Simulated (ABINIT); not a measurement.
## C: single-point calculation

System: C (P4/mmm, 1 atom in the cell).
Method: Kohn-Sham DFT of a periodic cell, BLYP, SG15 NC PBE v1.2, no spin polarisation (ABINIT 10.8.3).

The structure was built on a prototype by a generator; it need not be a known phase.

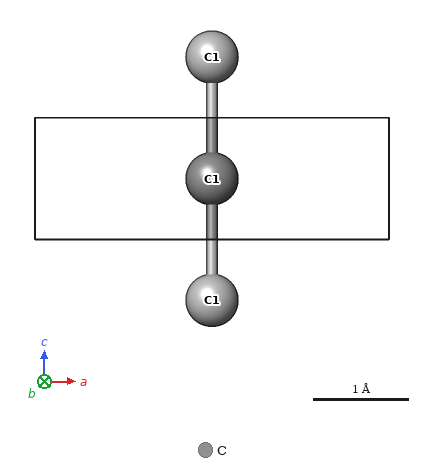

The structure (ball-and-stick view of the cell of the calculation, along the b axis; neighbours outside the cell are drawn fainter; atoms are numbered from 1 in the order of the input). An atom can appear more than once, as a periodic image. Near neighbours in the periodic cell (some may lie outside the picture): C has 2 C at 1.28 Å.

**Input file**
```
pp_dirpath "./"
pseudos "C_ONCV_PBE-1.2.upf"

acell 3*1.0
rprim
     7.0404701549     0.0000000000     0.0000000000
     0.0000000000     7.0404701549     0.0000000000
     0.0000000000     0.0000000000     2.4194473678
ntypat 1
znucl 6
natom 1
typat 1
xred
     0.5000000000     0.5000000000     0.5000000000
chkprim 0
chksymtnons 0
tolsym 1.0e-6

ecut 40.0

kptopt 1
ngkpt 4 4 15
nshiftk 1
shiftk 0.0 0.0 0.0

ixc -106131

nband 6
occopt 3
tsmear 0.05 eV

nstep 100
tolvrs 1.0e-10

iomode 3
prtwf 0
prteig 0
prtebands 0
enunit 1
prtden 1
prtvha 1
prtvclmb 1
prtpot 1
prtelf 1
```

Run as:
```bash
abinit run.abi > log 2>&1
```

**Output**
```
.Version 10.8.3 of ABINIT
 Symmetries : space group P4/m m m (#123); Bravais tP (primitive tetrag.)
================================================================================
 Values of the parameters that define the memory need of the present run
     intxc =       0    ionmov =       0      iscf =       7    lmnmax =       4
     lnmax =       4     mgfft =      45  mpssoang =       2    mqgrid =    3001
     natom =       1  nloc_mem =       1    nspden =       1   nspinor =       1
    nsppol =       1      nsym =      16    n1xccc =       0    ntypat =       1
    occopt =       3   xclevel =       2
       mpw =        1480          nfft =       30375          nkpt =          48
================================================================================
================================================================================

--------------------------------------------------------------------------------
------------- Echo of variables that govern the present computation ------------
--------------------------------------------------------------------------------
 -outvars: echo values of preprocessed input variables --------
            acell      1.0000000000E+00  1.0000000000E+00  1.0000000000E+00 Bohr
              amu      1.20110000E+01
          chkprim           0
      chksymtnons           0
             ecut      4.00000000E+01 Hartree
           enunit           1
              ixc     -106131
         kptrlatt        4    0    0      0    4    0      0    0   15
          kptrlen      2.81618806E+01
            natom           1
            nband           6
            ngfft          45      45      15
             nkpt          48
            nstep         100
             nsym          16
           ntypat           1
           occopt           3
        prtebands           0
           prteig           0
           prtelf           1
           prtpot           1
         prtvclmb           1
           prtvha           1
            prtwf           0
            rprim      7.0404701549E+00  0.0000000000E+00  0.0000000000E+00
                       0.0000000000E+00  7.0404701549E+00  0.0000000000E+00
                       0.0000000000E+00  0.0000000000E+00  2.4194473678E+00
          spgroup         123
           tolsym      1.00000000E-06
           tolvrs      1.00000000E-10
           tsmear      1.83746611E-03 Hartree
            typat      1
           xangst      1.8628281787E+00  1.8628281787E+00  6.4015820458E-01
            xcart      3.5202350775E+00  3.5202350775E+00  1.2097236839E+00
             xred      5.0000000000E-01  5.0000000000E-01  5.0000000000E-01
            znucl        6.00000

================================================================================

 chkinp: Checking input parameters for consistency.

================================================================================
== DATASET  1 ==================================================================

--- !DatasetInfo
iteration_state: {dtset: 1, }
dimensions: {natom: 1, nkpt: 48, mband: 6, nsppol: 1, nspinor: 1, nspden: 1, mpw: 1480, }
cutoff_energies: {ecut:  40.0, pawecutdg:  -1.0, }
electrons: {nelect:   4.00000000E+00, charge:   0.00000000E+00, occopt:   3.00000000E+00, tsmear:   1.83746611E-03, }
meta: {optdriver: 0, ionmov: 0, optcell: 0, iscf: 7, paral_kgb: 0, }
...

 Real(R)+Recip(G) space primitive vectors, cartesian coordinates (Bohr,Bohr^-1):
 R(1)=  7.0404702  0.0000000  0.0000000  G(1)=  0.1420360  0.0000000  0.0000000
 R(2)=  0.0000000  7.0404702  0.0000000  G(2)=  0.0000000  0.1420360  0.0000000
 R(3)=  0.0000000  0.0000000  2.4194474  G(3)=  0.0000000  0.0000000  0.4133175
 Unit cell volume ucvol=  1.1992770E+02 bohr^3
 Angles (23,13,12)=  9.00000000E+01  9.00000000E+01  9.00000000E+01 degrees

 getcut: wavevector=  0.0000  0.0000  0.0000  ngfft=  45  45  15
         ecut(hartree)=     40.000   => boxcut(ratio)=   2.03244

--- Pseudopotential description ------------------------------------------------
- pspini: atom type   1  psp file is ./C_ONCV_PBE-1.2.upf
12 -101130 1 -1 602                           pspcod,pspxc,lmax,lloc,mmax
     nproj     2     2

   9.09017737E+00                                ecore*ucvol(ha*bohr**3)
--------------------------------------------------------------------------------

================================================================================

--- !BeginCycle
iteration_state: {dtset: 1, }
solver: {iscf: 7, nstep: 100, nline: 4, wfoptalg: 0, }
tolerances: {tolvrs: 1.00E-10, }
...

     iter   Etot(hartree)      deltaE(h)  residm     vres2
 ETOT  1  -5.6118218046103    -5.612E+00 5.817E-02 2.125E+02
 ETOT  2  -5.6397680214422    -2.795E-02 1.862E-03 7.860E+00
 ETOT  3  -5.6399201099473    -1.521E-04 1.833E-04 1.161E+00
 ETOT  4  -5.6399414751431    -2.137E-05 5.538E-04 5.408E-02
 ETOT  5  -5.6399415546543    -7.951E-08 3.006E-05 1.164E-02
 ETOT  6  -5.6399418259573    -2.713E-07 7.668E-05 2.437E-04
 ETOT  7  -5.6399418268926    -9.354E-10 3.961E-06 4.771E-06
 ETOT  8  -5.6399418269294    -3.675E-11 9.571E-06 4.865E-08
 ETOT  9  -5.6399418269297    -3.011E-13 5.629E-07 8.238E-11

 At SCF step    9       vres2   =  8.24E-11 < tolvrs=  1.00E-10 =>converged.

 Compute ELF
--------------------------------------------------------------------------------

 Compute kinetic energy density

 Compute gradient of the electron density
 Electron Localization Function (ELF) [min:0;max:1]
)     Maximum=    8.9562E-01  at reduced coord.    0.5111    0.5111    0.0000
)     Minimum=    1.9433E-04  at reduced coord.    0.4889    0.4889    0.4667
   Integrated=    3.3194E+01

--------------------------------------------------------------------------------
 End of ELF section

 Cartesian components of stress tensor (hartree/bohr^3)
  sigma(1 1)=  7.82119306E-07  sigma(3 2)=  0.00000000E+00
  sigma(2 2)=  7.82119306E-07  sigma(3 1)=  0.00000000E+00
  sigma(3 3)=  6.55300792E-07  sigma(2 1)=  0.00000000E+00

--- !ResultsGS
iteration_state: {dtset: 1, }
comment   : Summary of ground state results
lattice_vectors:
- [  7.0404702,   0.0000000,   0.0000000, ]
- [  0.0000000,   7.0404702,   0.0000000, ]
- [  0.0000000,   0.0000000,   2.4194474, ]
lattice_lengths: [   7.04047,    7.04047,    2.41945, ]
lattice_angles: [ 90.000,  90.000,  90.000, ] # degrees, (23, 13, 12)
lattice_volume:   1.1992770E+02
convergence: {deltae: -3.011E-13, res2:  8.238E-11, residm:  5.629E-07, diffor: null, }
etotal    :  -5.63994183E+00
entropy   :   0.00000000E+00
fermie    :   2.80471493E-02
cartesian_stress_tensor: # hartree/bohr^3
- [  7.82119306E-07,   0.00000000E+00,   0.00000000E+00, ]
- [  0.00000000E+00,   7.82119306E-07,   0.00000000E+00, ]
- [  0.00000000E+00,   0.00000000E+00,   6.55300792E-07, ]
pressure_GPa:  -2.1767E-02
xred      :
- [  5.0000E-01,   5.0000E-01,   5.0000E-01,  C]
cartesian_forces: # hartree/bohr
- [ -0.00000000E+00,  -0.00000000E+00,  -0.00000000E+00, ]
force_length_stats: {min:   0.00000000E+00, max:   0.00000000E+00, mean:   0.00000000E+00, }
...

 Integrated electronic density in atomic spheres:
 ------------------------------------------------
 Atom  Sphere_radius  Integrated_density
    1        2.00000          4.72352033
================================================================================

 ----iterations are completed or convergence reached----

 Mean square residual over all n,k,spin=   22.393E-10; max=  56.285E-08
 reduced coordinates (array xred) for    1 atoms
       0.500000000000      0.500000000000      0.500000000000
 rms dE/dt=  0.0000E+00; max dE/dt=  0.0000E+00; dE/dt below (all hartree)
    1       0.000000000000      0.000000000000      0.000000000000

 cartesian coordinates (angstrom) at end:
    1      1.86282817874413     1.86282817874413     0.64015820457521

 cartesian forces (hartree/bohr) at end:
    1     -0.00000000000000    -0.00000000000000    -0.00000000000000
 frms,max,avg= 0.0000000E+00 0.0000000E+00   0.000E+00  0.000E+00  0.000E+00 h/b

 cartesian forces (eV/Angstrom) at end:
    1     -0.00000000000000    -0.00000000000000    -0.00000000000000
 frms,max,avg= 0.0000000E+00 0.0000000E+00   0.000E+00  0.000E+00  0.000E+00 e/A
 length scales=  1.000000000000  1.000000000000  1.000000000000 bohr
              =  0.529177210544  0.529177210544  0.529177210544 angstroms
 Fermi (or HOMO) energy (eV) =   0.76320   Average Vxc (eV)=  -6.76847
 Eigenvalues (   eV  ) for nkpt=  48  k points:
 kpt#   1, nband=  6, wtk=  0.00417, kpt=  0.0000  0.0000  0.0000 (reduced coord)
 -16.15394   -4.64538   -4.64538    4.36987    9.14371   15.73236
 prteigrs : prtvol=0 or 1, do not print more k-points.

--- !EnergyTerms
iteration_state     : {dtset: 1, }
comment             : Components of total free energy in Hartree
kinetic             :  4.12885122277383E+00
hartree             :  2.66300051014229E+00
xc                  : -1.68356449763796E+00
Ewald energy        : -2.36965596019541E+00
psp_core            :  7.57971462095469E-02
local_psp           : -8.59670430032767E+00
non_local_psp       :  1.42431702519757E-01
internal            : -5.63984417651561E+00
'-kT*entropy'       : -9.76504140840906E-05
total_energy        : -5.63994182692970E+00
total_energy_eV     : -1.53470635457448E+02
band_energy         : -1.18429126922412E+00
...

 Cartesian components of stress tensor (hartree/bohr^3)
  sigma(1 1)=  7.82119306E-07  sigma(3 2)=  0.00000000E+00
  sigma(2 2)=  7.82119306E-07  sigma(3 1)=  0.00000000E+00
  sigma(3 3)=  6.55300792E-07  sigma(2 1)=  0.00000000E+00

-Cartesian components of stress tensor (GPa)         [Pressure= -2.1767E-02 GPa]
- sigma(1 1)=  2.30107444E-02  sigma(3 2)=  0.00000000E+00
- sigma(2 2)=  2.30107444E-02  sigma(3 1)=  0.00000000E+00
- sigma(3 3)=  1.92796149E-02  sigma(2 1)=  0.00000000E+00

== END DATASET(S) ==============================================================
================================================================================

 -outvars: echo values of variables after computation  --------
            acell      1.0000000000E+00  1.0000000000E+00  1.0000000000E+00 Bohr
           etotal     -5.6399418269E+00
            fcart     -0.0000000000E+00 -0.0000000000E+00 -0.0000000000E+00
            rprim      7.0404701549E+00  0.0000000000E+00  0.0000000000E+00
                       0.0000000000E+00  7.0404701549E+00  0.0000000000E+00
                       0.0000000000E+00  0.0000000000E+00  2.4194473678E+00
           strten      7.8211930606E-07  7.8211930606E-07  6.5530079250E-07
                       0.0000000000E+00  0.0000000000E+00  0.0000000000E+00
           xangst      1.8628281787E+00  1.8628281787E+00  6.4015820458E-01
             xred      5.0000000000E-01  5.0000000000E-01  5.0000000000E-01
 Calculation completed.
```

**Key numbers**

```tsv
quantity	value
outcome	converged
space group (tolerance 0.01 Å)	P4/mmm (123)
electrons treated	4
free energy	−153.4706 eV
Fermi energy	0.763 eV
gap on the k-point mesh	none (metallic)
pressure	−0.02 GPa
largest force (length of the vector)	under 0.001 eV/Å
hardware	1 thread of Intel Xeon (Granite Rapids), 32 GiB of memory available, shared host
wall time	5.3 s
peak memory	0.07 GiB
```
